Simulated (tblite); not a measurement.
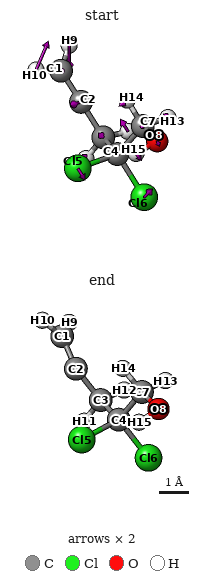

The structure of C5H7Cl2O (multiplicity 2) before (top) and after (bottom) a relaxation, at one scale. The purple arrows give the displacements, 2 times their true length.

Style: ball-and-stick. Shown from a free direction.

Computed with GFN2-xTB geometry optimisation, gas phase (tblite 0.8.0). 

What changed between the two?

Answer. The largest move after the best rigid fit is that of H9, 0.66 Å. By element the largest moves are H 0.66 Å, C 0.42 Å, Cl 0.29 Å, O 0.11 Å. Near-neighbour distances that change, for instance: C7–O8 1.425 → 1.391 Å, C4–Cl6 1.818 → 1.785 Å, C3–C4 1.554 → 1.532 Å, C2–C3 1.478 → 1.458 Å. Bond angles that change, for instance: C1–C2–C3 178.0° → 144.0°, H9–C1–H10 118.9° → 113.9°, O8–C7–H14 107.0° → 111.8°. Over 79 geometry steps the energy falls by 0.236 eV. Cost: 0.58 s on 1 thread of Arm Neoverse V2, with other jobs on the host.
